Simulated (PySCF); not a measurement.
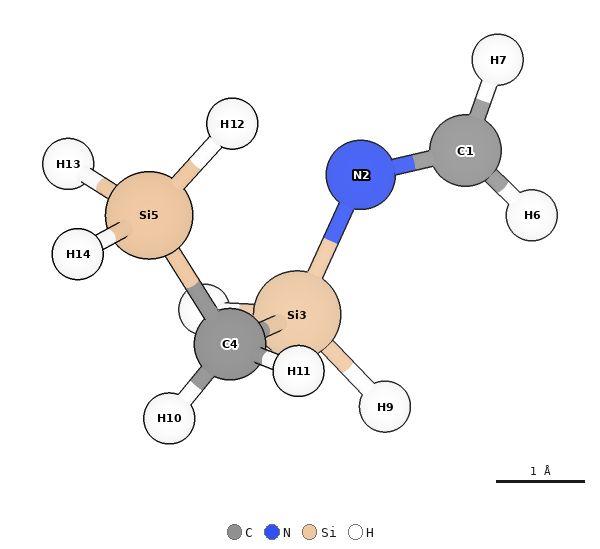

**Figure 1.** The structure (ball-and-stick view, seen at a tilt; atoms are numbered from 1 in the order of the input).

**C$_{2}$H$_{9}$NSi$_{2}$: one change and its effect**

System: C$_{2}$H$_{9}$NSi$_{2}$, SMILES C=N[SiH2]C[SiH3].
Method of the first run: GIAO PBE0/STO-3G NMR shielding, non-relativistic, gas phase (PySCF 2.14.0).

The geometry comes from this level: PBE0-D3(BJ)/def2-SVP. Text and figures count atoms from 1; the logs count them from 0 in places.

Input, the first run:
```
{"job": {"kind": "nmr", "xc": "PBE0", "basis": "STO-3G", "pop": true}, "charge": 0, "multiplicity": 1}
C     -2.361873    -0.562690     0.802626
N     -1.192281    -0.571768     0.331898
Si    -0.623130     0.380053    -1.033724
C      0.874144     1.343064    -0.457831
Si     2.063648     0.338698     0.610151
H     -3.198027     0.051742     0.400848
H     -2.623051    -1.194352     1.672670
H     -0.227290    -0.587770    -2.098982
H     -1.698816     1.285975    -1.567864
H      1.413483     1.718668    -1.343949
H      0.547207     2.225590     0.117863
H      1.489372     0.098883     1.965718
H      2.366003    -0.974543    -0.036743
H      3.352006     1.084454     0.771482
```

The first line tells a small driver script what to run in PySCF; the rest is the geometry in Å.

Command:
```bash
OMP_NUM_THREADS=1 python <driver script> task.json out
```

Hardware: 1 CPU thread, shared host.

Output (the first run):
```
coarse grid: 12064 points
cycle   1  E = -706.5170909688  dE = -6.506e-02  |g| = 5.652e-01  |ddm| = 4.380e+00
cycle   2  E = -706.3601246817  dE =  1.570e-01  |g| = 9.484e-01  |ddm| = 1.772e+00
cycle   3  E = -706.6199135249  dE = -2.598e-01  |g| = 8.597e-02  |ddm| = 1.104e+00
cycle   4  E = -706.6221004871  dE = -2.187e-03  |g| = 2.757e-02  |ddm| = 1.415e-01
cycle   5  E = -706.6223025045  dE = -2.020e-04  |g| = 6.664e-03  |ddm| = 3.668e-02
cycle   6  E = -706.6223170809  dE = -1.458e-05  |g| = 9.448e-04  |ddm| = 9.546e-03
cycle   7  E = -706.6223173181  dE = -2.372e-07  |g| = 1.845e-04  |ddm| = 1.117e-03
final grid: 105608 points
cycle   8  E = -706.5881064255  dE = -5.113e-06  |g| = 3.353e-03  |ddm| = 1.189e-02
cycle   9  E = -706.5881059320  dE =  4.935e-07  |g| = 3.726e-03  |ddm| = 9.675e-03
cycle  10  E = -706.5881099823  dE = -4.050e-06  |g| = 8.378e-04  |ddm| = 5.161e-03
cycle  11  E = -706.5881101844  dE = -2.021e-07  |g| = 1.309e-04  |ddm| = 1.015e-03
cycle  12  E = -706.5881101897  dE = -5.248e-09  |g| = 1.357e-05  |ddm| = 1.823e-04
cycle  13  E = -706.5881101897  dE = -6.241e-11  |g| = 1.631e-06  |ddm| = 2.492e-05
converged SCF energy = -706.5881101897

GIAO shielding tensors (ppm)
atom      isotropic    diamagn.    paramagn.     s11        s22        s33       span
  0 C      111.197     254.349    -143.152     17.563    132.500    183.528    165.965
  1 N      -15.712     321.536    -337.248   -448.892     17.442    384.314    833.206
  2 Si     541.001     870.036    -329.035    489.014    541.060    592.927    103.913
  3 C      250.661     245.923       4.738    239.540    249.165    263.277     23.736
  4 Si     579.239     868.831    -289.591    553.309    563.358    621.051     67.743
  5 H       25.410      31.022      -5.612     21.572     25.726     28.932      7.360
  6 H       24.610      30.575      -5.966     23.950     24.490     25.388      1.438
  7 H       29.696      32.357      -2.661     26.354     26.963     35.770      9.415
  8 H       29.881      31.991      -2.110     26.142     27.053     36.447     10.305
  9 H       32.981      30.010       2.971     26.352     29.372     43.220     16.868
 10 H       33.016      31.099       1.917     26.811     29.588     42.649     15.839
 11 H       31.010      32.077      -1.067     26.271     29.191     37.568     11.298
 12 H       30.738      31.990      -1.252     27.237     28.623     36.354      9.117
 13 H       30.836      29.553       1.283     26.807     28.077     37.624     10.817
```

The input of the second run differs as follows (lines with − go, lines with + come):
```diff
-"basis": "STO-3G"
+"basis": "6-31G"
```

How does the second run compare with the first run?

The total energy of the second run is 5145.3 kcal/mol lower, which measures the change of settings and not a stability. The HOMO goes from −3.97 to −6.74 eV. The LUMO goes from 3.00 to −0.57 eV. The dipole moment goes from 1.48 to 2.02 D. Of all shieldings, the largest change is that of N2, by −116.8 ppm. The SCF takes 14 iterations against 13. The basis functions go from 42 to 71.

Output (the second run):
```
coarse grid: 12064 points
cycle   1  E = -714.7919442757  dE =  2.289e-01  |g| = 4.501e-01  |ddm| = 3.269e+00
cycle   2  E = -714.7016215612  dE =  9.032e-02  |g| = 7.606e-01  |ddm| = 1.267e+00
cycle   3  E = -714.8428092286  dE = -1.412e-01  |g| = 1.067e-01  |ddm| = 8.204e-01
cycle   4  E = -714.8455040038  dE = -2.695e-03  |g| = 3.063e-02  |ddm| = 1.124e-01
cycle   5  E = -714.8457343765  dE = -2.304e-04  |g| = 6.717e-03  |ddm| = 3.635e-02
cycle   6  E = -714.8457488334  dE = -1.446e-05  |g| = 1.445e-03  |ddm| = 1.088e-02
cycle   7  E = -714.8457494370  dE = -6.036e-07  |g| = 3.341e-04  |ddm| = 2.216e-03
final grid: 105608 points
cycle   8  E = -714.7875948572  dE = -6.850e-06  |g| = 5.746e-03  |ddm| = 1.392e-02
cycle   9  E = -714.7875893431  dE =  5.514e-06  |g| = 7.466e-03  |ddm| = 1.398e-02
cycle  10  E = -714.7876034282  dE = -1.409e-05  |g| = 1.386e-03  |ddm| = 8.225e-03
cycle  11  E = -714.7876038920  dE = -4.638e-07  |g| = 1.461e-04  |ddm| = 1.178e-03
cycle  12  E = -714.7876038963  dE = -4.314e-09  |g| = 6.423e-05  |ddm| = 1.992e-04
cycle  13  E = -714.7876038975  dE = -1.160e-09  |g| = 8.876e-06  |ddm| = 7.923e-05
cycle  14  E = -714.7876038975  dE = -2.603e-11  |g| = 1.447e-06  |ddm| = 1.744e-05
converged SCF energy = -714.7876038975

GIAO shielding tensors (ppm)
atom      isotropic    diamagn.    paramagn.     s11        s22        s33       span
  0 C       37.591     254.518    -216.927    -50.836     23.391    140.218    191.054
  1 N     -132.474     330.923    -463.397   -546.522   -142.932    292.032    838.554
  2 Si     436.849     881.982    -445.134    382.650    441.323    486.574    103.924
  3 C      210.891     253.822     -42.931    202.039    210.911    219.724     17.685
  4 Si     491.521     880.435    -388.914    473.550    476.303    524.710     51.160
  5 H       23.185      28.747      -5.562     20.919     23.232     25.404      4.485
  6 H       23.375      28.804      -5.429     22.498     23.411     24.216      1.718
  7 H       27.222      29.937      -2.715     24.404     24.830     32.432      8.028
  8 H       27.533      29.948      -2.415     23.941     25.318     33.339      9.399
  9 H       32.830      30.485       2.345     26.606     29.596     42.287     15.680
 10 H       32.589      30.792       1.797     26.842     29.767     41.159     14.317
 11 H       28.838      29.103      -0.266     24.360     27.508     34.644     10.284
 12 H       28.554      28.993      -0.438     25.207     26.928     33.527      8.320
 13 H       28.771      28.873      -0.102     24.923     26.543     34.846      9.923
```

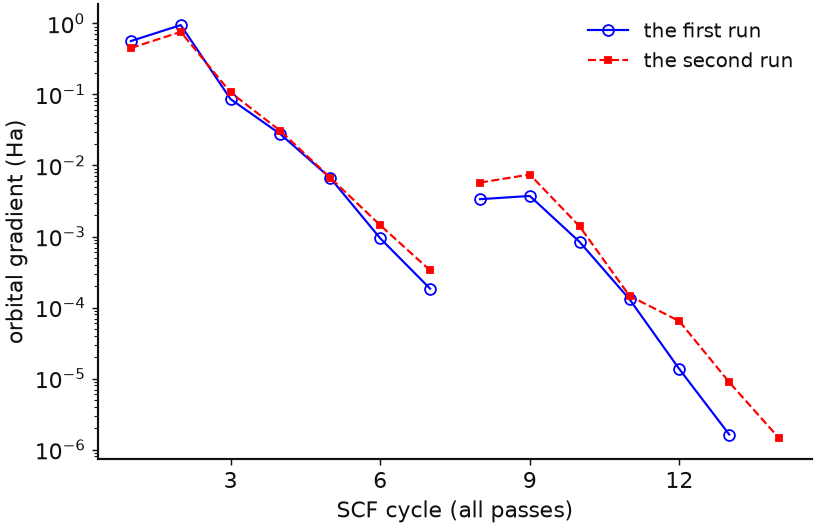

**Figure 2.** Convergence of the two runs: orbital gradient against the SCF cycle. A break in a curve parts two SCF passes (coarse and final grid). The first run takes 13 cycles in all, and the second run takes 14.

The two runs side by side:

```tsv
quantity	the first run	the second run
outcome	converged	converged
total energy (hartree)	−706.588110	−714.787604
HOMO (eV)	−3.97	−6.74
LUMO (eV)	3.00	−0.57
dipole moment (D)	1.48	2.02
shielding of C1 (ppm)	111.2	37.6
shielding of N2 (ppm)	−15.7	−132.5
shielding of Si3 (ppm)	541.0	436.8
shielding of C4 (ppm)	250.7	210.9
shielding of Si5 (ppm)	579.2	491.5
shielding of H8 (ppm)	29.7	27.2
shielding of H9 (ppm)	29.9	27.5
SCF iterations	13	14
basis functions	42	71
wall time (shared host)	3.4 s	6.6 s
```

Hardware for the timed runs behind this: one thread of Arm Neoverse V2. The machines were shared with other jobs.
